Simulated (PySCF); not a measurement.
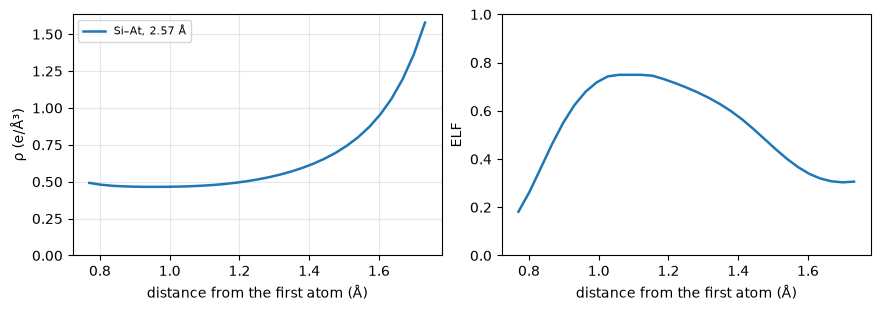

Figure. SiAt (doublet). Electron density and electron localisation function along straight lines between neighbouring atoms. The curves leave out the atomic cores.

Core potentials replace the inner electrons of At.

Method: PySCF, PBE0/def2-SVPD, non-relativistic Hamiltonian with scalar-relativistic core potentials where named, at a bond length of 2.566 Å.

What can be read from the curves?

Answer. Si–At (2.57 Å): ρ at the midpoint is about 0.53 e/Å³, with its minimum of 0.47 e/Å³ about 1.0 Å from Si; the ELF peaks at about 0.75 between the atoms.
